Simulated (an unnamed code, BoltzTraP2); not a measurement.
# Strain and the band edges of MgSnS2 (invented, alpha-NaFeO2 type)

Wanted: volume and shear deformation potentials of MgSnS2 (invented, alpha-NaFeO2 type), with elastic constants from the same runs. The cell was relaxed beforehand at this level; its volume lies 8.9 % over that of the starting entry.

Calculated with the unnamed code; DFT PBEsol, scalar-relativistic, plane waves, PAW.

## 1. Set-up

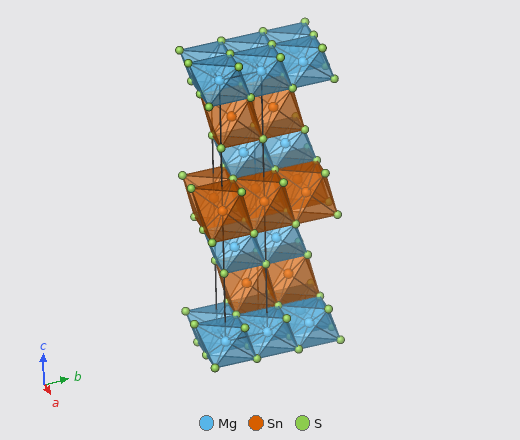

Start, viewed slightly off an axis; magnesium blue, tin orange, sulfur green. 1×2×1 cells are drawn. This picture shows the conventional cell, with its axes. Some periodic images of atoms are drawn too.

## 2. Tight relaxation

The runs that follow take small differences, which need a base closer to rest than an ordinary relaxation gives.

Input file input.yaml:

```yaml
crystal:
  lattice:
    - [1.9347157967, 1.117008686, 6.4324179715]
    - [-1.9347157967, 1.117008686, 6.4324179715]
    - [0.0, -2.234017372, 6.4324179715]
  atoms:
    - { symbol: Mg, position: [1.0, 0.0, 0.0] }
    - { symbol: Sn, position: [0.5, 0.5, 0.5] }
    - { symbol: S, position: [0.2602117489, 0.2602117489, 0.2602117489] }
    - { symbol: S, position: [0.7397882511, 0.7397882511, 0.7397882511] }
kpoints:
  mp_grid: { grid: [12, 12, 12] }
hamiltonian:
  xc: pbesol
scf:
  occupations: { method: fixed }
output:
  forces: true
  stress: true
  eigenvalues: true
  write_density: true
  write_potential: true
  elf: true
  volumetric_format: npy
relax:
  adjacent_minimum: "off"
  f_tol: 0.001
  max_steps: 60
  cell: { stress_tol: 0.01 }
```

The run is started by

```
dft run input.yaml --threads 2 --pin off --max-ram 5120MiB --backend cpu --events-out ev --progress --plain --runs-dir out
```

Numbers of over 12 decimals in the logs are rounded to 6 here.

Log:

```text
[...]
cell:  # Å, volume = 83.4076 Å³
    - [1.934585, 1.116933, 6.433379]
    - [-1.934585, 1.116933, 6.433379]
    - [0, -2.233866, 6.433379]
  atoms:
    - { symbol: Mg, position: [1.000000, 0.0, 5.551115123125783e-17] }
    - { symbol: Sn, position: [0.500000, 0.500000, 0.500000] }
    - { symbol: S, position: [0.260222, 0.260222, 0.260222] }
    - { symbol: S, position: [0.739778, 0.739778, 0.739778] }
[key lines of the parts left out:]
SCF converged after 5 iterations
Free energy (F): -9635.197650 eV
Fermi energy:    8.740725 eV
P = ⅓ Tr σ = -0.0032 GPa (-0.032 kbar)
```

It took 19 s on 2 threads of Intel Xeon Platinum 8488C (Sapphire Rapids), shared host; peak memory 0.65 GiB.

Little changed from the start: no atom moved by 0.005 Å and no cell edge by 0.1 %.

This step gave:

```
free energy                         : -9635.1976 eV
pressure                            : -0.003243 GPa
energy per atom                     : -2408.7994 eV
volume per atom                     : 20.85 Å³
VBM k                               : -0.5, -0.5, -0.5
CBM k                               : 0, -0.5, -0.5
gap on the ground-state mesh        : 0.3907 eV
direct gap on the ground-state mesh : 0.7879 eV
```

## 3. Curvature at the band edges

Central differences along 13 directions give the curvature at each extremum. Two step lengths are used, which the caption names.

Input file input.yaml:

```yaml
crystal:
  lattice:
    - [1.9345851029, 1.11693323, 6.4333790378]
    - [-1.9345851029, 1.11693323, 6.4333790378]
    - [0.0, -2.2338664599, 6.4333790378]
  atoms:
    - { symbol: Mg, position: [1.0, 0.0, 0.0] }
    - { symbol: Sn, position: [0.5, 0.5, 0.5] }
    - { symbol: S, position: [0.2602223733, 0.2602223733, 0.2602223733] }
    - { symbol: S, position: [0.7397776267, 0.7397776267, 0.7397776267] }
kpoints:
  mp_grid: { grid: [12, 12, 12] }
hamiltonian:
  xc: pbesol
scf:
  occupations: { method: gaussian, width: 0.01 }
  n_extra_bands: 10
output:
  eigenvalues: true
  eigenstates:
    kpoints:
      - [0.0, -0.5, -0.5]
      - [0.00246319, -0.50246319, -0.5]
      - [0.001422124, -0.498577876, -0.502844247]
      - [0.008191233, -0.491808767, -0.491808767]
      - [0.002747332, -0.500736145, -0.502011186]
      - [0.000736145, -0.502747332, -0.497988814]
      - [0.007533815, -0.495949662, -0.494207924]
      - [-0.004050338, -0.507533815, -0.505792076]
      [... 204 more points cut here ...]
checkpoint:
  read: start.run
  write: ck
  compress: false
  write_wavefunctions: false
  write_every: 100000
```

Log:

```text
Warning: checkpoint.read: basis.xc_grid differs: saved 2, current 1 (points along each axis for each point of the dense box; where the key is left out runs that use forces, runs that use the stress, dielectric runs by a finite field, finite-displacement phonons, runs of phonons.displacement_patterns under a GGA or a meta-GGA, phonons by method: dfpt, dielectric runs by the response, runs on support functions, runs on [...]
[...]
--- Band table (eV; the first three rows and the last of 189) ---
  k-point 0: bands = [... 14 lower, 6.1392, 6.3787, 6.3787, 6.4019, 9.8723, 11.2132, 11.2132, 13.0007, ... 6 higher]
  k-point 1: bands = [... 14 lower, 6.0648, 6.2360, 6.3072, 7.2098, 10.1500, 10.8191, 11.3144, 13.3338, ... 6 higher]
  k-point 2: bands = [... 14 lower, 5.8807, 6.1190, 6.1504, 7.7067, 10.2030, 10.8355, 11.5411, 13.2741, ... 6 higher]
  k-point 188: bands = [... 14 lower, 6.0142, 6.4924, 6.4924, 8.7407, 9.5287, 11.5635, 11.5635, 12.0763, ... 6 higher]
[key lines of the parts left out:]
SCF converged after 7 iterations
Free energy (F): -9635.197675 eV
Fermi energy:    8.935923 eV
```

Elapsed: 12 s, on 2 threads; peak memory 0.65 GiB.

This step gave:

- free energy: -9635.1977 eV
- gap: 0.3907 eV
- least direct gap at the extrema: 0.7879 eV

Principal masses from central differences at 0.008 and 0.03 1/Å; none where several bands meet, where no mass tensor could be fitted or where the gap at the point is too small for a parabola. Band extrema:

```
      band            point      k1    k2       k3  valleys in the zone  degeneracy  E - E_VBM (eV)  direct gap there (eV)  m1 (m_e)  m2 (m_e)  m3 (m_e)  DOS mass of one valley (m_e)  conductivity mass (m_e)  non-parabolicity (1/eV)
conduction                F       0  -0.5     -0.5                    3           1          0.3907                  2.933     0.177     0.263      2.13                         0.463                    0.303                        -
conduction  (0.23,0.5,0.77)  0.2286  -0.5  -0.2286                    6           1            0.58                  2.754     0.212     0.431     0.511                          0.36                    0.334                        -
conduction                L       0     0     -0.5                    3           1           0.679                    2.3     0.198     0.233     0.676                         0.315                    0.277                        -
   valence                T    -0.5  -0.5     -0.5                    1           1               0                 0.7879     0.146     0.831     0.831                         0.466                    0.324                        -
```

The refined gap is 0.391 eV, within a few meV of the value on the ground-state mesh.

## 4. Strained cell: uniform, +0.5 %

Uniform scaling of the cell gives the volume potentials and the stiffness against it.

The cell differs from the one that the last finished run ended in (a 6.810 → 6.844 Å, b 6.810 → 6.844 Å, c 6.810 → 6.844 Å).

Input file input.yaml:

```yaml
crystal:
  lattice:
    - [1.9442580285, 1.1225178961, 6.465545933]
    - [-1.9442580285, 1.1225178961, 6.465545933]
    - [0.0, -2.2450357922, 6.465545933]
  atoms:
    - { symbol: Mg, position: [1.0, 0.0, 0.0] }
    - { symbol: Sn, position: [0.5, 0.5, 0.5] }
    - { symbol: S, position: [0.2602223733, 0.2602223733, 0.2602223733] }
    - { symbol: S, position: [0.7397776267, 0.7397776267, 0.7397776267] }
kpoints:
  mp_grid: { grid: [9, 9, 9] }
hamiltonian:
  xc: pbesol
scf:
  occupations: { method: gaussian, width: 0.01 }
  n_extra_bands: 7
output:
  forces: true
  stress: true
  eigenvalues: true
  eigenstates:
    kpoints:
      - [0.0, 0.5, 0.5]
      - [0.5, 0.0, 0.5]
      - [0.5, 0.5, 0.0]
      - [-0.228644499, 0.5, 0.228644499]
      - [-0.228644499, 0.228644499, 0.5]
      - [0.5, -0.228644499, 0.228644499]
      - [0.0, 0.0, 0.5]
      - [0.0, 0.5, 0.0]
      - [0.5, 0.0, 0.0]
      - [0.5, 0.5, 0.5]
  write_potential: true
  volumetric_format: npy
relax:
  adjacent_minimum: "off"
  f_tol: 0.002
  max_steps: 30
```

Log:

```text
[...]
--- Relaxed structure (3 steps of the walk, 3 accepted, 0 SCFs on fresh bases) ---
  F+E_penalty+E_count = -9635.19358500 eV   max|allowed force component| = 1.452e-5 eV/Å
  atoms:
    - { symbol: Mg, position: [1.0, 0.0, 0.0] }
    - { symbol: Sn, position: [0.500000, 0.500000, 0.5] }
    - { symbol: S, position: [0.260140, 0.260140, 0.260140] }
    - { symbol: S, position: [0.739860, 0.739860, 0.739860] }
[key lines of the parts left out:]
SCF converged after 4 iterations
Free energy (F): -9635.193585 eV
Fermi energy:    8.689472 eV
P = ⅓ Tr σ = -1.0037 GPa (-10.037 kbar)
```

Wall time 9.5 s (2 threads); peak memory 0.52 GiB; 18 s of CPU time.

No atom moved by 0.005 Å in the relaxation.

From the run's Fermi level; bands 1 to 18 are filled. Levels at the listed points:

```
     k1       k2      k3  band 16 (eV)  band 17 (eV)  band 18 (eV)  band 19 (eV)  band 20 (eV)  band 21 (eV)
      0      0.5     0.5        -3.616        -2.705        -2.655        0.2491         1.999         2.162
    0.5        0     0.5        -3.616        -2.705        -2.655        0.2491         1.999         2.162
    0.5      0.5       0        -3.616        -2.705        -2.655        0.2491         1.999         2.162
-0.2286      0.5  0.2286        -3.682        -3.383        -2.317        0.4394         1.974         3.043
-0.2286   0.2286     0.5        -3.682        -3.383        -2.317        0.4394         1.974         3.043
    0.5  -0.2286  0.2286        -3.682        -3.383        -2.317        0.4394         1.974         3.043
      0        0     0.5        -3.508        -3.421        -1.778        0.5339         2.123         2.893
      0      0.5       0        -3.508        -3.421        -1.778        0.5339         2.123         2.893
    0.5        0       0        -3.508        -3.421        -1.778        0.5339         2.123         2.893
    0.5      0.5     0.5         -2.37         -2.37        -0.197        0.6025         2.651         2.651
```

The pressure is -1.00 GPa.

## 5. Strained cell: uniform, -0.5 %

The same strain reversed: the difference of the two runs gives the linear term.

The cell differs from the one that the last finished run ended in (a 6.844 → 6.776 Å, b 6.844 → 6.776 Å, c 6.844 → 6.776 Å).

input.yaml, as its differences from that of step 4:

```diff
@@ -2,5 +2,5 @@
   lattice:
-    - [1.9442580285, 1.1225178961, 6.465545933]
-    - [-1.9442580285, 1.1225178961, 6.465545933]
-    - [0.0, -2.2450357922, 6.465545933]
+    - [1.9249121774, 1.1113485638, 6.4012121427]
+    - [-1.9249121774, 1.1113485638, 6.4012121427]
+    - [0.0, -2.2226971276, 6.4012121427]
   atoms:
```

Log:

```text
[...]
Crystal: 4 atoms, lattice volume = 82.163 Å³
Basis set: ecut = 420 eV, 1629 PW (Γ), FFT grids on a1−a2, a2, −a2+a3, exchange–correlation on 54×96×54 points (8 copies of the dense FFT grid, shifted against one another)
Bands: 25, of which v1, the nominal top of the filled ones, is band 18 counted from 1 (17 counted from 0)
Symmetry: 12 space group operations
[...]
--- Relaxed structure (3 steps of the walk, 3 accepted, 0 SCFs on fresh bases) ---
  F+E_penalty+E_count = -9635.19350404 eV   max|allowed force component| = 8.700e-6 eV/Å
  atoms:
    - { symbol: Mg, position: [1.0, 5.551115123125783e-17, 0.0] }
    - { symbol: Sn, position: [0.500000, 0.500000, 0.500000] }
    - { symbol: S, position: [0.260300, 0.260300, 0.260300] }
    - { symbol: S, position: [0.739700, 0.739700, 0.739700] }
[key lines of the parts left out:]
SCF converged after 4 iterations
Free energy (F): -9635.193504 eV
Fermi energy:    9.135664 eV
P = ⅓ Tr σ = 1.0674 GPa (10.674 kbar)
```

The job ended after 9.3 s (2 threads; peak memory 0.52 GiB).

No atom moved by 0.005 Å in the relaxation.

From the run's Fermi level; bands 1 to 18 are filled. Levels at the listed points:

```
     k1       k2      k3  band 16 (eV)  band 17 (eV)  band 18 (eV)  band 19 (eV)  band 20 (eV)  band 21 (eV)
      0      0.5     0.5        -3.678        -2.818        -2.769        0.1922         1.965          2.13
    0.5        0     0.5        -3.678        -2.818        -2.769        0.1922         1.965          2.13
    0.5      0.5       0        -3.678        -2.818        -2.769        0.1922         1.965          2.13
-0.2286      0.5  0.2286        -3.833        -3.523        -2.371        0.3802         1.968         3.063
-0.2286   0.2286     0.5        -3.833        -3.523        -2.371        0.3802         1.968         3.063
    0.5  -0.2286  0.2286        -3.833        -3.523        -2.371        0.3802         1.968         3.063
      0        0     0.5        -3.652        -3.567        -1.803        0.4837         2.132         2.916
      0      0.5       0        -3.652        -3.567        -1.803        0.4837         2.132         2.916
    0.5        0       0        -3.652        -3.567        -1.803        0.4837         2.132         2.916
    0.5      0.5     0.5        -2.467        -2.467        -0.141         0.634         2.655         2.655
```

The pressure is 1.07 GPa.

## 6. Strained cell: along x, +0.5 %

A stretch along x gives the potentials and stresses for that axis.

input.yaml, as its differences from that of step 5:

```diff
@@ -2,5 +2,5 @@
   lattice:
-    - [1.9249121774, 1.1113485638, 6.4012121427]
-    - [-1.9249121774, 1.1113485638, 6.4012121427]
-    - [0.0, -2.2226971276, 6.4012121427]
+    - [1.9442580285, 1.11693323, 6.4333790378]
+    - [-1.9442580285, 1.11693323, 6.4333790378]
+    - [0.0, -2.2338664599, 6.4333790378]
   atoms:
```

Log:

```text
[...]
Crystal: 4 atoms, lattice volume = 83.825 Å³
Basis set: ecut = 420 eV, 1673 PW (Γ), FFT grids on a1−a2, a2, −a2+a3, exchange–correlation on 54×96×54 points (8 copies of the dense FFT grid, shifted against one another)
Bands: 25, of which v1, the nominal top of the filled ones, is band 18 counted from 1 (17 counted from 0)
Symmetry: 4 space group operations
[...]
--- Relaxed structure (3 steps of the walk, 3 accepted, 0 SCFs on fresh bases) ---
  F+E_penalty+E_count = -9635.19688114 eV   max|allowed force component| = 4.327e-4 eV/Å
  atoms:
    - { symbol: Mg, position: [1.0, 0.0, 0.0] }
    - { symbol: Sn, position: [0.5, 0.5, 0.500000] }
    - { symbol: S, position: [0.259862, 0.259862, 0.260848] }
    - { symbol: S, position: [0.740138, 0.740138, 0.739152] }
[key lines of the parts left out:]
SCF converged after 4 iterations
Free energy (F): -9635.196881 eV
Fermi energy:    8.834045 eV
P = ⅓ Tr σ = -0.3372 GPa (-3.372 kbar)
```

Wall time 21 s (2 threads); peak memory 0.67 GiB.

No atom moved by 0.005 Å in the relaxation.

From the run's Fermi level; bands 1 to 18 are filled. Levels at the listed points:

```
     k1       k2      k3  band 16 (eV)  band 17 (eV)  band 18 (eV)  band 19 (eV)  band 20 (eV)  band 21 (eV)
      0      0.5     0.5        -3.626        -2.732        -2.684        0.2518         2.008         2.169
    0.5        0     0.5        -3.626        -2.732        -2.684        0.2518         2.008         2.169
    0.5      0.5       0         -3.64        -2.738        -2.709        0.2277         1.955         2.145
-0.2286      0.5  0.2286        -3.722        -3.419        -2.327        0.4342         1.983         3.039
-0.2286   0.2286     0.5        -3.723        -3.424        -2.319        0.4289         2.003         3.067
    0.5  -0.2286  0.2286        -3.722        -3.419        -2.327        0.4342         1.983         3.039
      0        0     0.5        -3.583        -3.496        -1.797        0.4941         2.128         2.883
      0      0.5       0        -3.549        -3.463         -1.77        0.5279         2.156         2.921
    0.5        0       0        -3.549        -3.463         -1.77        0.5279         2.156         2.921
    0.5      0.5     0.5        -2.414          -2.4       -0.1759        0.6041         2.626         2.661
```

## 7. Strained cell: along x, -0.5 %

The opposite sign, so that central differences cancel the even orders.

input.yaml, as its differences from that of step 6:

```diff
@@ -2,4 +2,4 @@
   lattice:
-    - [1.9442580285, 1.11693323, 6.4333790378]
-    - [-1.9442580285, 1.11693323, 6.4333790378]
+    - [1.9249121774, 1.11693323, 6.4333790378]
+    - [-1.9249121774, 1.11693323, 6.4333790378]
     - [0.0, -2.2338664599, 6.4333790378]
```

Log:

```text
[...]
Crystal: 4 atoms, lattice volume = 82.991 Å³
Basis set: ecut = 420 eV, 1649 PW (Γ), FFT grids on a1−a2, a2, −a2+a3, exchange–correlation on 54×96×54 points (8 copies of the dense FFT grid, shifted against one another)
Bands: 25, of which v1, the nominal top of the filled ones, is band 18 counted from 1 (17 counted from 0)
Symmetry: 4 space group operations
[...]
--- Relaxed structure (3 steps of the walk, 3 accepted, 0 SCFs on fresh bases) ---
  F+E_penalty+E_count = -9635.19687915 eV   max|allowed force component| = 5.838e-4 eV/Å
  atoms:
    - { symbol: Mg, position: [1.0, -5.551115123125783e-17, 0.0] }
    - { symbol: Sn, position: [0.5, 0.5, 0.500000] }
    - { symbol: S, position: [0.260573, 0.260573, 0.259602] }
    - { symbol: S, position: [0.739427, 0.739427, 0.740398] }
[key lines of the parts left out:]
SCF converged after 4 iterations
Free energy (F): -9635.196879 eV
Fermi energy:    8.975023 eV
P = ⅓ Tr σ = 0.3412 GPa (3.412 kbar)
```

Run time: 21 s. Hardware: 2 threads; peak memory 0.67 GiB.

Hardly anything moved in the relaxation; the energy changed by under 0.2 meV an atom.

From the run's Fermi level; bands 1 to 18 are filled. Levels at the listed points:

```
     k1       k2      k3  band 16 (eV)  band 17 (eV)  band 18 (eV)  band 19 (eV)  band 20 (eV)  band 21 (eV)
      0      0.5     0.5        -3.657        -2.779        -2.726        0.2023          1.97         2.136
    0.5        0     0.5        -3.657        -2.779        -2.726        0.2023          1.97         2.136
    0.5      0.5       0        -3.643        -2.772        -2.701        0.2257         2.024         2.162
-0.2286      0.5  0.2286        -3.779        -3.472        -2.349        0.3986         1.972          3.08
-0.2286   0.2286     0.5        -3.778        -3.468        -2.356        0.4043         1.952         3.052
    0.5  -0.2286  0.2286        -3.779        -3.472        -2.349        0.3986         1.972          3.08
      0        0     0.5        -3.562        -3.478        -1.772        0.5376         2.139          2.94
      0      0.5       0        -3.598        -3.511        -1.798        0.5032         2.111         2.901
    0.5        0       0        -3.598        -3.511        -1.798        0.5032         2.111         2.901
    0.5      0.5     0.5        -2.424        -2.409       -0.1514        0.6444         2.657         2.693
```

(Part 1 of 2 ends here.)

[Launcher and loader lines and one remark on files are left out of these logs.]

[Logs are printed without paths, hosts, clocks, repeated set-up lines and the standing remarks that a program may print on its own settings, such as how far it seeks lower states.]

[Hosts, paths, dates, database ids (printed as entryN), source tags and the programs' standing remarks are cut or masked in the printed files.]
